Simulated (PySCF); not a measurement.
# MP2/cc-pV(T+d)Z run of [HO2]− (hydroperoxide(1-))

Aim: the vertical singlet–triplet gap of [HO2]− (hydroperoxide(1-)) at MP2/cc-pV(T+d)Z, from 2 runs. 

Program for the calculation: PySCF 2.14.0.

**1. Starting point**

The species is [HO2]− (3 atoms), meant as a singlet with charge -1. As SMILES, `[O-]O`. The coordinates come from a GFN2-xTB relaxation.

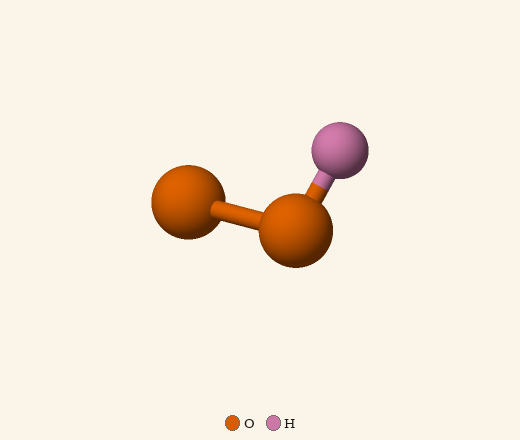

The structure, seen from a chosen angle (oxygen orange, hydrogen pink).

**2. The energy at MP2/cc-pV(T+d)Z**

Input file job.py:

```python
# hydroperoxide(1-)
from pyscf import gto, mp

mol = gto.M(
    atom='''
O     -0.670928     1.914822    -0.152520
O     -0.461944    -0.825092    -0.341870
H      1.132872    -1.089748     0.494390
''',
    basis='cc-pv(t+d)z',
    unit='bohr',
    max_memory=1860,
    verbose=4,
    charge=-1,
)

hf = mol.RHF()
hf.conv_tol = 1e-10
hf.kernel()
if not hf.converged:
    hf = hf.newton().run(hf.mo_coeff, hf.mo_occ)

pt = mp.MP2(hf, frozen=2).run()
etot = pt.e_tot
print('Final energy', etot)
```

On the command line:

```bash
OMP_NUM_THREADS=1 python job.py
```

The program printed:

```text
PySCF version 2.14.0

[INPUT] num. atoms = 3
[INPUT] num. electrons = 18
[INPUT] charge = -1
[INPUT] spin (= nelec alpha-beta = 2S) = 0
[INPUT] symmetry False subgroup None
[INPUT] Mole.unit = bohr
[INPUT] Symbol           X                Y                Z      unit          X                Y                Z       unit  Magmom
[INPUT]  1 O     -0.355039807768   1.013280165368  -0.080710108210 AA   -0.670928000000   1.914822000000  -0.152520000000 Bohr   0.0
[INPUT]  2 O     -0.244450237521  -0.436619883312  -0.180909813097 AA   -0.461944000000  -0.825092000000  -0.341870000000 Bohr   0.0
[INPUT]  3 H      0.599490045289  -0.576669807246   0.261619921307 AA    1.132872000000  -1.089748000000   0.494390000000 Bohr   0.0

nuclear repulsion = 29.875865014206
number of shells = 11
number of NR pGTOs = 100
number of NR cGTOs = 74
basis = cc-pv(t+d)z
ecp = {}

******** <class 'pyscf.scf.hf.RHF'> ********
method = RHF
initial guess = minao
damping factor = 0
level_shift factor = 0
DIIS = <class 'pyscf.scf.diis.CDIIS'>
diis_start_cycle = 1
diis_space = 8
diis_damp = 0
SCF conv_tol = 1e-10
SCF conv_tol_grad = None
SCF max_cycles = 50
direct_scf = True
direct_scf_tol = 1e-13
Set gradient conv threshold to 1e-05
Initial guess from minao.
init E= -149.865266393395
  HOMO = -0.308388546808967  LUMO = -0.0047618387465107  gap/eV = 8.26210
cycle= 1 E= -150.124165971113  delta_E= -0.259  |g|= 0.587  |ddm|= 2.64
  HOMO = 0.0534773454733006  LUMO = 0.35498632853435  gap/eV = 8.20448
cycle= 2 E= -150.17927087427  delta_E= -0.0551  |g|= 0.367  |ddm|= 1.08
  HOMO = -0.0674920671652419  LUMO = 0.368972389611908  gap/eV = 11.87680
cycle= 3 E= -150.200637736403  delta_E= -0.0214  |g|= 0.0509  |ddm|= 0.388
  HOMO = -0.073810191534097  LUMO = 0.374322089356678  gap/eV = 12.19430
cycle= 4 E= -150.201524233627  delta_E= -0.000886  |g|= 0.0298  |ddm|= 0.0754
  HOMO = -0.0758377539629791  LUMO = 0.376989276963752  gap/eV = 12.32205
cycle= 5 E= -150.201806681953  delta_E= -0.000282  |g|= 0.01  |ddm|= 0.0453
  HOMO = -0.0781926990915807  LUMO = 0.3776479112222  gap/eV = 12.40405
cycle= 6 E= -150.201880802463  delta_E= -7.41e-05  |g|= 0.00315  |ddm|= 0.0267
  HOMO = -0.0781888073983641  LUMO = 0.378071545502511  gap/eV = 12.41548
cycle= 7 E= -150.201886884542  delta_E= -6.08e-06  |g|= 0.000665  |ddm|= 0.00927
  HOMO = -0.0783219396795332  LUMO = 0.378111150242113  gap/eV = 12.42018
cycle= 8 E= -150.20188718969  delta_E= -3.05e-07  |g|= 0.000205  |ddm|= 0.00202
  HOMO = -0.0783113779643578  LUMO = 0.378112505920152  gap/eV = 12.41993
cycle= 9 E= -150.201887239437  delta_E= -4.97e-08  |g|= 9.02e-05  |ddm|= 0.000749
  HOMO = -0.078304646092958  LUMO = 0.378112304175509  gap/eV = 12.41974
cycle= 10 E= -150.201887251525  delta_E= -1.21e-08  |g|= 2.95e-05  |ddm|= 0.000435
  HOMO = -0.0783072005309506  LUMO = 0.378111903576421  gap/eV = 12.41980
cycle= 11 E= -150.201887252761  delta_E= -1.24e-09  |g|= 7.91e-06  |ddm|= 0.000156
  HOMO = -0.0783063211133292  LUMO = 0.378111583828487  gap/eV = 12.41976
cycle= 12 E= -150.201887252833  delta_E= -7.22e-11  |g|= 2.66e-06  |ddm|= 3.9e-05
  HOMO = -0.0783067901294245  LUMO = 0.378111598661372  gap/eV = 12.41978
Extra cycle  E= -150.201887252837  delta_E= -4.01e-12  |g|= 1.36e-06  |ddm|= 6.12e-06
converged SCF energy = -150.201887252837

******** <class 'pyscf.mp.mp2.RMP2'> ********
nocc = 7, nmo = 72
frozen orbitals 2
E(RMP2) = -150.69530315562  E_corr = -0.493415902782283
E(SCS-RMP2) = -150.685712170954  E_corr = -0.483824918116904
E_corr(same-spin) = -0.124931729102118
E_corr(oppo-spin) = -0.368484173680165
Final energy -150.6953031556196
```

Run time: 1.5 s. Hardware: 1 thread of Intel Xeon Platinum 8259CL at 2.50GHz (Skylake/Cascade Lake), shared host; peak memory 0.16 GiB.

**3. The triplet**

Input file calc.py:

```python
from pyscf import gto, scf, mp

mol = gto.M(
    atom='''
O     -0.670928     1.914822    -0.152520
O     -0.461944    -0.825092    -0.341870
H      1.132872    -1.089748     0.494390
''',
    charge=-1,
    unit='bohr',
    spin=2,
    max_memory=1860,
    basis='cc-pv(t+d)z',
    verbose=3,
)

myscf = scf.UHF(mol)
myscf.conv_tol = 1e-10
myscf.kernel()
if not myscf.converged:
    myscf = myscf.newton().run(myscf.mo_coeff, myscf.mo_occ)

pt = mp.MP2(myscf, frozen=2).run()
e_tot = pt.e_tot
print('Final energy', e_tot)
```

On the command line:

```bash
OMP_NUM_THREADS=1 python calc.py
```

The program printed:

```text
WARN: HOMO -0.0047618387465107 >= LUMO -0.308388546808967

SCF not converged.
SCF energy = -150.093735390988 after 50 cycles  <S^2> = 2.0278344  2S+1 = 3.0184992
converged SCF energy = -150.100191881762  <S^2> = 2.0591781  2S+1 = 3.039196
E(UMP2) = -150.558320867398  E_corr = -0.458128985635939
E(SCS-UMP2) = -150.545773882226  E_corr = -0.445582000463985
Final energy -150.55832086739807
```

Run time: 5.7 s. Hardware: 1 thread of Intel Xeon Platinum 8259CL at 2.50GHz (Skylake/Cascade Lake), shared host; peak memory 0.17 GiB.

**4. Results**

At MP2/cc-pV(T+d)Z, 2 core orbitals frozen:

```
                                                           quantity          value
                                              singlet: total energy  -150.69530 Eh
                       singlet: HOMO energy (Hartree–Fock orbitals)       -2.13 eV
                       singlet: LUMO energy (Hartree–Fock orbitals)       10.29 eV
     singlet: HOMO–LUMO gap (to an unbound level, set by the basis)       12.42 eV
               singlet: correlation energy (2 core orbitals frozen)     -493.4 mEh
                                              triplet: total energy  -150.55832 Eh
triplet: HOMO energy (Hartree–Fock orbitals) (highest over α and β)        2.90 eV
 triplet: LUMO energy (Hartree–Fock orbitals) (lowest over α and β)       10.07 eV
               triplet: correlation energy (2 core orbitals frozen)     -458.1 mEh
                         triplet: ⟨S²⟩ of the reference determinant          2.059
                   vertical energy of the triplet above the singlet       3.727 eV
```

**Reading.** At this shape the triplet lies 3.73 eV (86 kcal/mol) above the singlet. For an anion a state so high probably lies above electron detachment. Mulliken charges (singlet) of the mean-field density run from -0.71 on O1 to +0.17 on H3; they depend strongly on the basis. Mulliken charges (triplet) of the mean-field density run from -0.67 on H3 to -0.09 on O2. The HOMO (triplet) lies at positive energy, 2.90 eV: the electron is unbound at this level or held by a compact basis; values depend on the basis.
